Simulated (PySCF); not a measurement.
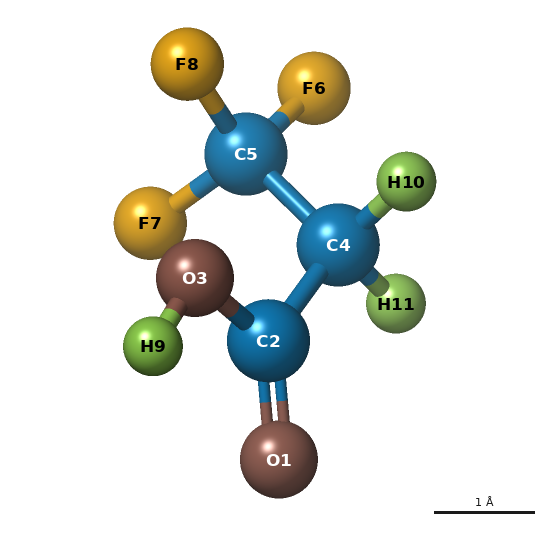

Orthographic view with a scale bar. Computed geometry: PBE0-D3(BJ)/def2-SVP optimisation. No frequency run is at hand to confirm it as a minimum.

Write Cartesian coordinates in Å in the frame of the picture: x to the right, y up, z towards the viewer, origin at the mean of the atomic positions.

```xyz
11
C3H3F3O2
O    0.12  -2.17   0.69
C    0.02  -0.97   0.74
O   -0.72  -0.34   1.66
C    0.72  -0.01  -0.18
C   -0.21   0.90  -0.96
F    0.48   1.57  -1.89
F   -1.17   0.21  -1.57
F   -0.80   1.81  -0.18
H   -1.14  -1.03   2.20
H    1.40   0.63   0.39
H    1.30  -0.60  -0.90
```

The PBE0-D3(BJ)/def2-SVP geometry optimisation behind this (11 atoms in its input) took 54 s on one thread (processor not recorded).
